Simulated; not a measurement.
# Si on Hf(0001): the work function

The potential energy of an electron, averaged over planes parallel to the surface, for a clean slab of Hf(0001) and one with Si on its upper face (PBE). Zero is each slab's Fermi level.

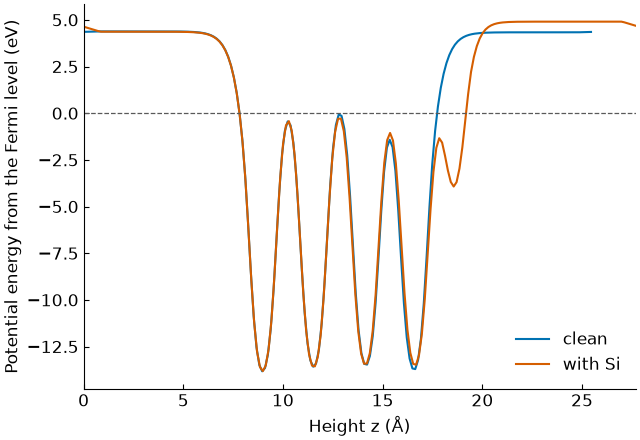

There is one Si atom to 17.7 Å² of surface. Si raises the work function of the covered face from 4.33 to 4.90 eV; the bare lower face of the same slab stays at 4.37 eV. A rise means that the layer carries a dipole with its negative end outwards, of 0.06 e Å for each adsorbate. The slopes at the cell's edges are the counter-step of the dipole correction.

Unless a measurement is named, the values are calculated.

Measured cost of the runs behind these results (PBE, cutoff 420 eV), all on 4 threads of Arm Neoverse V1, shared host:

| run | formula | atoms | k-mesh | wall time |
| --- | --- | --- | --- | --- |
| relaxation of atoms | Hf | 4 | 12×12×1 | 33 s |
| relaxation of atoms and DOS | Hf8Si | 18 | 6×6×1 | 35 min |
